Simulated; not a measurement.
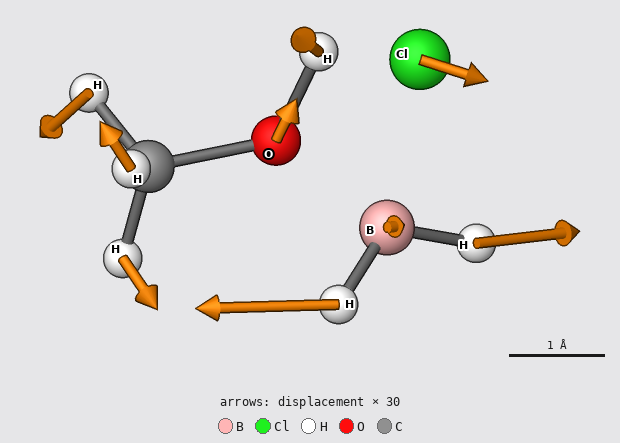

A constrained relaxation of CH6BClO. The starting structure is drawn; orange arrows show the displacements, 30 times their true length. The two geometries are superimposed by the best rigid fit.

A ball-and-stick model, seen at a tilt.

The reaction that was planned forms B1–O6, Cl2–H5 and breaks B1–Cl2, H5–O6 (atoms numbered from 1 in input order).

Level of theory: RKS PBE0-D4/def2-SVP.

The input:
```yaml
crystal:
  periodic: [false, false, false]
  atoms:
    - {symbol: B, position_ang: [-0.827900, -0.381100, -1.031100]}
    - {symbol: Cl, position_ang: [-0.258700, 1.546400, -1.846200]}
    - {symbol: H, position_ang: [-0.045300, -1.174700, -1.361800]}
    - {symbol: H, position_ang: [-1.978500, -0.484300, -1.143000]}
    - {symbol: H, position_ang: [-0.322600, 1.313600, -0.108200]}
    - {symbol: O, position_ang: [-0.479300, 0.245600, 0.561200]}
    - {symbol: C, position_ang: [0.744200, -0.180300, 1.114000]}
    - {symbol: H, position_ang: [1.565000, -0.106200, 0.398800]}
    - {symbol: H, position_ang: [0.640400, -1.218900, 1.430900]}
    - {symbol: H, position_ang: [0.962700, 0.440000, 1.985400]}
basis:
  gaussian: {orbitals: def2-SVP}
hamiltonian: {xc: pbe0, dispersion: d4}
relax: {f_tol: 0.08, max_steps: 120, escape_saddle: false, constraints: [{distance: [0, 5]}, {distance: [1, 4]}, {distance: [0, 1]}, {distance: [4, 5]}]}
```

Question: Atoms of which element are displaced furthest, and by how much?

Answer: Hydrogen: up to 0.052 Å, against 0.025 Å for chlorine.

Question: What happened in the run?

Answer: The largest move after the best rigid fit is that of H3, 0.052 Å. By element the largest moves are H 0.052 Å, Cl 0.025 Å, O 0.018 Å, B 0.010 Å, C 0.002 Å. Among the contacts that change: B1–H3 1.163 → 1.201 Å, O6–C7 1.409 → 1.418 Å, C7–H10 1.092 → 1.100 Å. Among the angles between lasting bonds that change: H3–B1–H4 125.4° → 127.9°. The optimiser took 3 steps.

Run time: the PBE0-D4/def2-SVP run behind this (10 atoms in its input) took 4.6 s of wall time on 4 threads (processor not recorded). The program was a development build.
